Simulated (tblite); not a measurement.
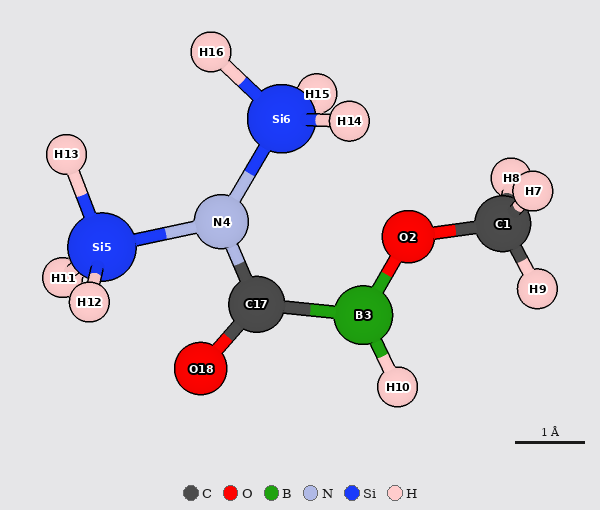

Fig. 1: The structure (ball-and-stick view, seen at a tilt; atoms are numbered from 1 in the order of the input).

Frequency calculation of C2H10BNO2Si2

The run: frequency calculation of C2H10BNO2Si2. Method and program: GFN2-xTB harmonic vibrations, gas phase (tblite 0.8.0).

### Input
```
{"job": {"kind": "ir", "xc": "GFN2-xTB", "basis": "xTB"}, "charge": 0, "multiplicity": 1}
C      2.944986     0.311372     0.522589
O      1.650009     0.093429     0.021321
B      1.322039    -0.545664    -1.084601
N     -1.091046    -0.061838    -0.467864
Si    -2.680278    -0.363401    -1.237348
Si    -0.663380     0.718836     1.027422
H      3.014164    -0.135071     1.516350
H      3.109466     1.387201     0.608089
H      3.703199    -0.125727    -0.130683
H      2.102110    -1.031771    -1.819360
H     -2.787595     0.414087    -2.461570
H     -2.955824    -1.791098    -1.261954
H     -3.571567     0.246871    -0.237363
H     -0.006071    -0.224776     1.932909
H      0.057831     1.965303     0.767858
H     -1.962515     1.061349     1.610575
C     -0.241607    -0.598535    -1.348656
O     -0.771622    -1.109655    -2.348437
```

The first line tells a small driver script what to run in tblite; the rest is the geometry in Å.

Machine: 1 CPU thread, shared host.

Run as:
```bash
OMP_NUM_THREADS=1 python <driver script> task.json out
```

### What the program printed
```
mode    cm-1     km/mol
  1      33.1      0.44
  2      75.7      0.53
  3      95.9      1.14
  4     125.2      0.90
  5     158.4      0.48
  6     178.3     46.80
  7     207.7      2.02
  8     241.0      2.93
  9     316.0      3.50
 10     320.3      0.04
 11     339.6      2.92
 12     398.3     36.01
 13     509.9      5.31
 14     528.5      0.06
 15     568.6     53.45
 16     584.1     36.78
 17     586.0     21.01
 18     635.1    282.49
 19     644.7     49.32
 20     722.3    164.70
 21     756.9    261.82
 22     793.4     22.47
 23     826.0    220.20
 24     858.8    252.29
 25     862.7    225.85
 26     863.9     41.38
 27     872.5    255.46
 28     976.2     50.31
 29    1041.2    168.48
 30    1085.6     57.29
 31    1125.5      1.41
 32    1147.7     19.09
 33    1354.2     87.78
 34    1399.8    176.79
 35    1418.8    156.18
 36    1458.3      7.07
 37    1467.0     17.89
 38    1579.1    353.40
 39    2191.4    242.06
 40    2227.3    407.63
 41    2246.9    405.94
 42    2262.9    198.63
 43    2332.4     97.38
 44    2344.6    428.75
 45    2579.5    154.79
 46    2974.6     29.24
 47    2981.2     13.89
 48    2991.0     14.66
ZPE 312.753  H(298)-E 345.838  G(298)-E 217.405 kJ/mol  S 430.76 J/(mol K)
```

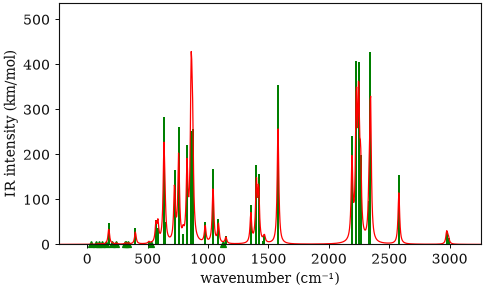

Fig. 2: Harmonic infrared spectrum, unscaled: sticks (degenerate modes added up, dark ones marked on the axis) with a Lorentzian envelope of 16 cm⁻¹ full width, scaled to the tallest stick. 48 modes from 33 to 2991 cm⁻¹, none imaginary. The strongest line is at 2345 cm⁻¹ (429 km/mol).

### Key numbers

| quantity | value |
| --- | --- |
| outcome | converged |
| total energy | −686.6696 eV |
| zero-point energy | 74.7500 kcal/mol |
| peak memory | 0.45 GiB |

Timing: the GFN2-xTB harmonic vibrations run behind this (18 atoms in its input) took 0.47 s of wall time on one thread of AMD EPYC 9R45. The machine was shared with other jobs, which can slow a run.
